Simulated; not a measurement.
## Molecular dynamics, with input and output: SnH4Cl (part 1 of 3)

SnH4Cl, multiplicity 2, computed with UKS PBE/def2-TZVP.

It belongs to a series of runs on one base structure; here: dynamics from the highest image of the converged band.

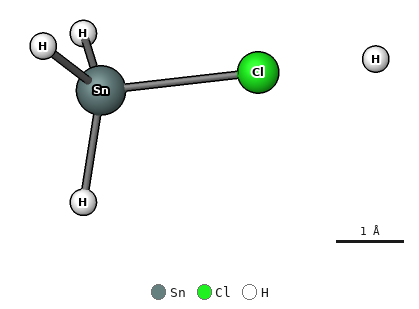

Figure 1. The structure as given in the input (ball-and-stick view, seen at a tilt). Sticks mark near contacts. Bond lengths as drawn: Cl–Sn 2.45 Å and H–Sn 1.72 Å.

Input file
```yaml
crystal:
  periodic: [false, false, false]
  atoms:
    - { symbol: Sn, position_ang: [0.000489, 1.0e-06, -0.003173] }
    - { symbol: Cl, position_ang: [0.000554, 0.0, 2.441978] }
    - { symbol: H, position_ang: [1.648277, 0.0, -0.486258] }
    - { symbol: H, position_ang: [-0.823466, 1.427146, -0.485822] }
    - { symbol: H, position_ang: [-0.823466, -1.427146, -0.485818] }
    - { symbol: H, position_ang: [-0.00059, -1.0e-06, 4.270893] }
magnetization:
  spin_polarized: true
  initial_magnetization: 1
basis:
  gaussian: { orbitals: def2-TZVP }
hamiltonian:
  xc: pbe
md:
  timestep: 0.5
  n_steps: 200
  ensemble: nve
  temperature: 100.0
  initial_velocities: maxwell_boltzmann
  seed: 8518
```

Run as:
```bash
dft run input.yaml --threads 4 --pin off --max-ram 5120MiB --backend cpu --events-out ev --progress --plain --runs-dir out
```

Output
```
Engine: dft, aarch64-unknown-linux-gnu
Functional definition: PBE
  parameter kappa = 0.804
  parameter beta = 0.06672455060314922
  exchange = pbe_x(kappa = kappa, mu = beta*pi^2/3)
  correlation = pbe_c(beta = beta)
820 factors; their error is unknown
mean field evaluation 1: about -18411.0084 eV, gradient 1.3e1 eV
mean field evaluation 2: about -18411.2690 eV, gradient 1.3e1 eV
mean field evaluation 4: about -18412.0025 eV, gradient 1.2e0 eV
mean field evaluation 8: about -18412.0147 eV, gradient 4.1e-2 eV
mean field evaluation 16: about -18412.0082 eV, gradient 1.4e-5 eV
mean field -18412.00824609 eV, -676.6288229363 hartree, gradient 1.4e-5 eV, S^2 0.755421; 0 other end points of the search recorded, 0 dependent functions left out
the calculation of the forces begins
reference -18412.00829563 eV, -676.6288247571 hartree; 22, 21 occupied and 89, 90 virtual orbitals, 820 factors
md step     0: t =     0.00 fs  T =   100.0 K  F+E_penalty+E_count = -18412.00824609 eV  E_kin = 0.051704 eV  conserved = -18411.95654209 eV  (29 SCF iters)
these checks for a lower state are left out or cut short: starts, cluster_reference, orbital_swaps, neighbouring_geometries, increment
820 factors; their error is unknown
mean field -18412.00820276 eV, -676.6288213441 hartree, gradient 1.0e-5 eV, S^2 0.755310; 0 other end points of the search recorded, 0 dependent functions left out
the calculation of the forces begins
reference -18412.00825230 eV, -676.6288231646 hartree; 22, 21 occupied and 89, 90 virtual orbitals, 820 factors
md step     1: t =     0.50 fs  T =    99.9 K  F+E_penalty+E_count = -18412.00820276 eV  E_kin = 0.051661 eV  conserved = -18411.95654173 eV  (31 SCF iters)
[... from here on the SCF iterations and repeated set-up lines of each step are left out, up to the last step ...]
md step     2: t =     1.00 fs  T =    99.4 K  F+E_penalty+E_count = -18412.00794735 eV  E_kin = 0.051409 eV  conserved = -18411.95653846 eV  (30 SCF iters)
md step     3: t =     1.50 fs  T =    98.6 K  F+E_penalty+E_count = -18412.00753514 eV  E_kin = 0.051002 eV  conserved = -18411.95653265 eV  (32 SCF iters)
md step     4: t =     2.00 fs  T =    97.7 K  F+E_penalty+E_count = -18412.00706157 eV  E_kin = 0.050537 eV  conserved = -18411.95652500 eV  (32 SCF iters)
md step     5: t =     2.50 fs  T =    97.0 K  F+E_penalty+E_count = -18412.00665073 eV  E_kin = 0.050134 eV  conserved = -18411.95651655 eV  (31 SCF iters)
md step     6: t =     3.00 fs  T =    96.6 K  F+E_penalty+E_count = -18412.00643921 eV  E_kin = 0.049931 eV  conserved = -18411.95650843 eV  (26 SCF iters)
md step     7: t =     3.50 fs  T =    96.8 K  F+E_penalty+E_count = -18412.00655787 eV  E_kin = 0.050056 eV  conserved = -18411.95650186 eV  (26 SCF iters)
md step     8: t =     4.00 fs  T =    97.9 K  F+E_penalty+E_count = -18412.00711337 eV  E_kin = 0.050616 eV  conserved = -18411.95649779 eV  (26 SCF iters)
md step     9: t =     4.50 fs  T =    99.9 K  F+E_penalty+E_count = -18412.00817301 eV  E_kin = 0.051676 eV  conserved = -18411.95649664 eV  (26 SCF iters)
md step    10: t =     5.00 fs  T =   103.0 K  F+E_penalty+E_count = -18412.00975585 eV  E_kin = 0.053257 eV  conserved = -18411.95649896 eV  (26 SCF iters)
md step    11: t =     5.50 fs  T =   107.0 K  F+E_penalty+E_count = -18412.01182909 eV  E_kin = 0.055325 eV  conserved = -18411.95650415 eV  (26 SCF iters)
md step    12: t =     6.00 fs  T =   111.8 K  F+E_penalty+E_count = -18412.01431429 eV  E_kin = 0.057803 eV  conserved = -18411.95651149 eV  (26 SCF iters)
md step    13: t =     6.50 fs  T =   117.2 K  F+E_penalty+E_count = -18412.01709882 eV  E_kin = 0.060579 eV  conserved = -18411.95651994 eV  (30 SCF iters)
md step    14: t =     7.00 fs  T =   122.9 K  F+E_penalty+E_count = -18412.02005244 eV  E_kin = 0.063524 eV  conserved = -18411.95652831 eV  (29 SCF iters)
md step    15: t =     7.50 fs  T =   128.6 K  F+E_penalty+E_count = -18412.02304585 eV  E_kin = 0.066510 eV  conserved = -18411.95653549 eV  (30 SCF iters)
md step    16: t =     8.00 fs  T =   134.3 K  F+E_penalty+E_count = -18412.02596820 eV  E_kin = 0.069428 eV  conserved = -18411.95654062 eV  (29 SCF iters)
md step    17: t =     8.50 fs  T =   139.6 K  F+E_penalty+E_count = -18412.02874122 eV  E_kin = 0.072198 eV  conserved = -18411.95654312 eV  (29 SCF iters)
md step    18: t =     9.00 fs  T =   144.6 K  F+E_penalty+E_count = -18412.03132820 eV  E_kin = 0.074785 eV  conserved = -18411.95654282 eV  (30 SCF iters)
md step    19: t =     9.50 fs  T =   149.3 K  F+E_penalty+E_count = -18412.03373688 eV  E_kin = 0.077197 eV  conserved = -18411.95653989 eV  (29 SCF iters)
md step    20: t =    10.00 fs  T =   153.7 K  F+E_penalty+E_count = -18412.03601669 eV  E_kin = 0.079482 eV  conserved = -18411.95653490 eV  (27 SCF iters)
md step    21: t =    10.50 fs  T =   158.1 K  F+E_penalty+E_count = -18412.03825047 eV  E_kin = 0.081722 eV  conserved = -18411.95652854 eV  (30 SCF iters)
md step    22: t =    11.00 fs  T =   162.5 K  F+E_penalty+E_count = -18412.04054300 eV  E_kin = 0.084021 eV  conserved = -18411.95652170 eV  (30 SCF iters)
md step    23: t =    11.50 fs  T =   167.3 K  F+E_penalty+E_count = -18412.04300717 eV  E_kin = 0.086492 eV  conserved = -18411.95651527 eV  (30 SCF iters)
md step    24: t =    12.00 fs  T =   172.6 K  F+E_penalty+E_count = -18412.04574977 eV  E_kin = 0.089240 eV  conserved = -18411.95651006 eV  (26 SCF iters)
md step    25: t =    12.50 fs  T =   178.6 K  F+E_penalty+E_count = -18412.04885833 eV  E_kin = 0.092352 eV  conserved = -18411.95650676 eV  (26 SCF iters)
md step    26: t =    13.00 fs  T =   185.4 K  F+E_penalty+E_count = -18412.05239023 eV  E_kin = 0.095884 eV  conserved = -18411.95650583 eV  (26 SCF iters)
md step    27: t =    13.50 fs  T =   193.1 K  F+E_penalty+E_count = -18412.05636516 eV  E_kin = 0.099858 eV  conserved = -18411.95650743 eV  (26 SCF iters)
md step    28: t =    14.00 fs  T =   201.6 K  F+E_penalty+E_count = -18412.06076179 eV  E_kin = 0.104250 eV  conserved = -18411.95651162 eV  (26 SCF iters)
md step    29: t =    14.50 fs  T =   210.8 K  F+E_penalty+E_count = -18412.06551833 eV  E_kin = 0.109000 eV  conserved = -18411.95651803 eV  (26 SCF iters)
md step    30: t =    15.00 fs  T =   220.5 K  F+E_penalty+E_count = -18412.07053785 eV  E_kin = 0.114012 eV  conserved = -18411.95652606 eV  (26 SCF iters)
md step    31: t =    15.50 fs  T =   230.5 K  F+E_penalty+E_count = -18412.07569722 eV  E_kin = 0.119162 eV  conserved = -18411.95653491 eV  (26 SCF iters)
md step    32: t =    16.00 fs  T =   240.4 K  F+E_penalty+E_count = -18412.08085936 eV  E_kin = 0.124315 eV  conserved = -18411.95654386 eV  (31 SCF iters)
md step    33: t =    16.50 fs  T =   250.1 K  F+E_penalty+E_count = -18412.08588666 eV  E_kin = 0.129335 eV  conserved = -18411.95655194 eV  (31 SCF iters)
md step    34: t =    17.00 fs  T =   259.4 K  F+E_penalty+E_count = -18412.09065557 eV  E_kin = 0.134097 eV  conserved = -18411.95655825 eV  (31 SCF iters)
md step    35: t =    17.50 fs  T =   267.9 K  F+E_penalty+E_count = -18412.09507017 eV  E_kin = 0.138508 eV  conserved = -18411.95656221 eV  (31 SCF iters)
md step    36: t =    18.00 fs  T =   275.6 K  F+E_penalty+E_count = -18412.09907267 eV  E_kin = 0.142509 eV  conserved = -18411.95656330 eV  (31 SCF iters)
md step    37: t =    18.50 fs  T =   282.5 K  F+E_penalty+E_count = -18412.10265049 eV  E_kin = 0.146089 eV  conserved = -18411.95656144 eV  (30 SCF iters)
md step    38: t =    19.00 fs  T =   288.7 K  F+E_penalty+E_count = -18412.10583776 eV  E_kin = 0.149281 eV  conserved = -18411.95655683 eV  (29 SCF iters)
md step    39: t =    19.50 fs  T =   294.3 K  F+E_penalty+E_count = -18412.10871090 eV  E_kin = 0.152161 eV  conserved = -18411.95655017 eV  (29 SCF iters)
md step    40: t =    20.00 fs  T =   299.5 K  F+E_penalty+E_count = -18412.11137795 eV  E_kin = 0.154836 eV  conserved = -18411.95654242 eV  (25 SCF iters)
md step    41: t =    20.50 fs  T =   304.5 K  F+E_penalty+E_count = -18412.11396307 eV  E_kin = 0.157428 eV  conserved = -18411.95653476 eV  (24 SCF iters)
md step    42: t =    21.00 fs  T =   309.6 K  F+E_penalty+E_count = -18412.11658789 eV  E_kin = 0.160059 eV  conserved = -18411.95652843 eV  (24 SCF iters)
md step    43: t =    21.50 fs  T =   314.9 K  F+E_penalty+E_count = -18412.11935234 eV  E_kin = 0.162828 eV  conserved = -18411.95652441 eV  (25 SCF iters)
md step    44: t =    22.00 fs  T =   320.7 K  F+E_penalty+E_count = -18412.12231875 eV  E_kin = 0.165795 eV  conserved = -18411.95652348 eV  (25 SCF iters)
md step    45: t =    22.50 fs  T =   326.8 K  F+E_penalty+E_count = -18412.12550077 eV  E_kin = 0.168975 eV  conserved = -18411.95652582 eV  (25 SCF iters)
md step    46: t =    23.00 fs  T =   333.3 K  F+E_penalty+E_count = -18412.12886025 eV  E_kin = 0.172329 eV  conserved = -18411.95653114 eV  (25 SCF iters)
md step    47: t =    23.50 fs  T =   340.0 K  F+E_penalty+E_count = -18412.13231176 eV  E_kin = 0.175773 eV  conserved = -18411.95653870 eV  (25 SCF iters)
md step    48: t =    24.00 fs  T =   346.6 K  F+E_penalty+E_count = -18412.13573431 eV  E_kin = 0.179187 eV  conserved = -18411.95654737 eV  (31 SCF iters)
md step    49: t =    24.50 fs  T =   352.8 K  F+E_penalty+E_count = -18412.13898835 eV  E_kin = 0.182432 eV  conserved = -18411.95655603 eV  (30 SCF iters)
md step    50: t =    25.00 fs  T =   358.5 K  F+E_penalty+E_count = -18412.14193459 eV  E_kin = 0.185371 eV  conserved = -18411.95656343 eV  (30 SCF iters)
md step    51: t =    25.50 fs  T =   363.4 K  F+E_penalty+E_count = -18412.14445272 eV  E_kin = 0.187884 eV  conserved = -18411.95656867 eV  (31 SCF iters)
md step    52: t =    26.00 fs  T =   367.3 K  F+E_penalty+E_count = -18412.14645628 eV  E_kin = 0.189885 eV  conserved = -18411.95657101 eV  (31 SCF iters)
md step    53: t =    26.50 fs  T =   370.1 K  F+E_penalty+E_count = -18412.14790306 eV  E_kin = 0.191333 eV  conserved = -18411.95657045 eV  (31 SCF iters)
md step    54: t =    27.00 fs  T =   371.8 K  F+E_penalty+E_count = -18412.14879825 eV  E_kin = 0.192231 eV  conserved = -18411.95656700 eV  (31 SCF iters)
md step    55: t =    27.50 fs  T =   372.6 K  F+E_penalty+E_count = -18412.14919272 eV  E_kin = 0.192631 eV  conserved = -18411.95656127 eV  (31 SCF iters)
md step    56: t =    28.00 fs  T =   372.5 K  F+E_penalty+E_count = -18412.14917502 eV  E_kin = 0.192621 eV  conserved = -18411.95655387 eV  (32 SCF iters)
md step    57: t =    28.50 fs  T =   372.0 K  F+E_penalty+E_count = -18412.14886018 eV  E_kin = 0.192314 eV  conserved = -18411.95654570 eV  (32 SCF iters)
md step    58: t =    29.00 fs  T =   371.0 K  F+E_penalty+E_count = -18412.14837570 eV  E_kin = 0.191838 eV  conserved = -18411.95653768 eV  (31 SCF iters)
md step    59: t =    29.50 fs  T =   370.0 K  F+E_penalty+E_count = -18412.14784698 eV  E_kin = 0.191316 eV  conserved = -18411.95653068 eV  (24 SCF iters)
md step    60: t =    30.00 fs  T =   369.1 K  F+E_penalty+E_count = -18412.14738378 eV  E_kin = 0.190858 eV  conserved = -18411.95652537 eV  (28 SCF iters)
md step    61: t =    30.50 fs  T =   368.5 K  F+E_penalty+E_count = -18412.14706891 eV  E_kin = 0.190547 eV  conserved = -18411.95652227 eV  (24 SCF iters)
md step    62: t =    31.00 fs  T =   368.3 K  F+E_penalty+E_count = -18412.14695020 eV  E_kin = 0.190429 eV  conserved = -18411.95652163 eV  (24 SCF iters)
md step    63: t =    31.50 fs  T =   368.5 K  F+E_penalty+E_count = -18412.14703642 eV  E_kin = 0.190513 eV  conserved = -18411.95652344 eV  (24 SCF iters)
md step    64: t =    32.00 fs  T =   369.0 K  F+E_penalty+E_count = -18412.14729733 eV  E_kin = 0.190770 eV  conserved = -18411.95652744 eV  (24 SCF iters)
md step    65: t =    32.50 fs  T =   369.7 K  F+E_penalty+E_count = -18412.14766781 eV  E_kin = 0.191135 eV  conserved = -18411.95653313 eV  (24 SCF iters)
md step    66: t =    33.00 fs  T =   370.4 K  F+E_penalty+E_count = -18412.14805581 eV  E_kin = 0.191516 eV  conserved = -18411.95653984 eV  (24 SCF iters)
md step    67: t =    33.50 fs  T =   371.0 K  F+E_penalty+E_count = -18412.14835318 eV  E_kin = 0.191806 eV  conserved = -18411.95654677 eV  (24 SCF iters)
md step    68: t =    34.00 fs  T =   371.1 K  F+E_penalty+E_count = -18412.14844859 eV  E_kin = 0.191896 eV  conserved = -18411.95655308 eV  (24 SCF iters)
md step    69: t =    34.50 fs  T =   370.7 K  F+E_penalty+E_count = -18412.14824122 eV  E_kin = 0.191683 eV  conserved = -18411.95655791 eV  (31 SCF iters)
md step    70: t =    35.00 fs  T =   369.6 K  F+E_penalty+E_count = -18412.14765408 eV  E_kin = 0.191094 eV  conserved = -18411.95656057 eV  (31 SCF iters)
md step    71: t =    35.50 fs  T =   367.6 K  F+E_penalty+E_count = -18412.14664527 eV  E_kin = 0.190085 eV  conserved = -18411.95656054 eV  (31 SCF iters)
md step    72: t =    36.00 fs  T =   364.9 K  F+E_penalty+E_count = -18412.14521575 eV  E_kin = 0.188658 eV  conserved = -18411.95655763 eV  (31 SCF iters)
md step    73: t =    36.50 fs  T =   361.4 K  F+E_penalty+E_count = -18412.14341225 eV  E_kin = 0.186860 eV  conserved = -18411.95655200 eV  (28 SCF iters)
md step    74: t =    37.00 fs  T =   357.4 K  F+E_penalty+E_count = -18412.14132418 eV  E_kin = 0.184780 eV  conserved = -18411.95654424 eV  (28 SCF iters)
md step    75: t =    37.50 fs  T =   353.0 K  F+E_penalty+E_count = -18412.13907458 eV  E_kin = 0.182539 eV  conserved = -18411.95653522 eV  (28 SCF iters)
md step    76: t =    38.00 fs  T =   348.7 K  F+E_penalty+E_count = -18412.13680590 eV  E_kin = 0.180280 eV  conserved = -18411.95652608 eV  (27 SCF iters)
md step    77: t =    38.50 fs  T =   344.5 K  F+E_penalty+E_count = -18412.13466215 eV  E_kin = 0.178144 eV  conserved = -18411.95651802 eV  (27 SCF iters)
md step    78: t =    39.00 fs  T =   340.9 K  F+E_penalty+E_count = -18412.13277020 eV  E_kin = 0.176258 eV  conserved = -18411.95651213 eV  (27 SCF iters)
md step    79: t =    39.50 fs  T =   337.9 K  F+E_penalty+E_count = -18412.13122284 eV  E_kin = 0.174714 eV  conserved = -18411.95650917 eV  (28 SCF iters)
md step    80: t =    40.00 fs  T =   335.7 K  F+E_penalty+E_count = -18412.13006647 eV  E_kin = 0.173557 eV  conserved = -18411.95650952 eV  (27 SCF iters)
md step    81: t =    40.50 fs  T =   334.2 K  F+E_penalty+E_count = -18412.12929563 eV  E_kin = 0.172783 eV  conserved = -18411.95651301 eV  (28 SCF iters)
md step    82: t =    41.00 fs  T =   333.3 K  F+E_penalty+E_count = -18412.12885521 eV  E_kin = 0.172336 eV  conserved = -18411.95651903 eV  (27 SCF iters)
md step    83: t =    41.50 fs  T =   332.9 K  F+E_penalty+E_count = -18412.12865019 eV  E_kin = 0.172124 eV  conserved = -18411.95652657 eV  (28 SCF iters)
md step    84: t =    42.00 fs  T =   332.7 K  F+E_penalty+E_count = -18412.12856092 eV  E_kin = 0.172026 eV  conserved = -18411.95653448 eV  (29 SCF iters)
md step    85: t =    42.50 fs  T =   332.5 K  F+E_penalty+E_count = -18412.12846142 eV  E_kin = 0.171920 eV  conserved = -18411.95654159 eV  (29 SCF iters)
md step    86: t =    43.00 fs  T =   332.1 K  F+E_penalty+E_count = -18412.12823765 eV  E_kin = 0.171691 eV  conserved = -18411.95654688 eV  (32 SCF iters)
md step    87: t =    43.50 fs  T =   331.2 K  F+E_penalty+E_count = -18412.12780321 eV  E_kin = 0.171253 eV  conserved = -18411.95654977 eV  (32 SCF iters)
md step    88: t =    44.00 fs  T =   329.9 K  F+E_penalty+E_count = -18412.12711012 eV  E_kin = 0.170560 eV  conserved = -18411.95654989 eV  (32 SCF iters)
md step    89: t =    44.50 fs  T =   328.0 K  F+E_penalty+E_count = -18412.12615420 eV  E_kin = 0.169607 eV  conserved = -18411.95654731 eV  (32 SCF iters)
md step    90: t =    45.00 fs  T =   325.8 K  F+E_penalty+E_count = -18412.12497429 eV  E_kin = 0.168432 eV  conserved = -18411.95654240 eV  (32 SCF iters)
md step    91: t =    45.50 fs  T =   323.2 K  F+E_penalty+E_count = -18412.12364632 eV  E_kin = 0.167110 eV  conserved = -18411.95653589 eV  (30 SCF iters)
md step    92: t =    46.00 fs  T =   320.6 K  F+E_penalty+E_count = -18412.12227273 eV  E_kin = 0.165744 eV  conserved = -18411.95652853 eV  (30 SCF iters)
```

The PBE/def2-TZVP dynamics run behind this (6 atoms in its input) took 3.9 min of wall time on 4 threads of Arm Neoverse V2, with a peak memory of 0.2 GiB. The host was shared, and the program was a development build.
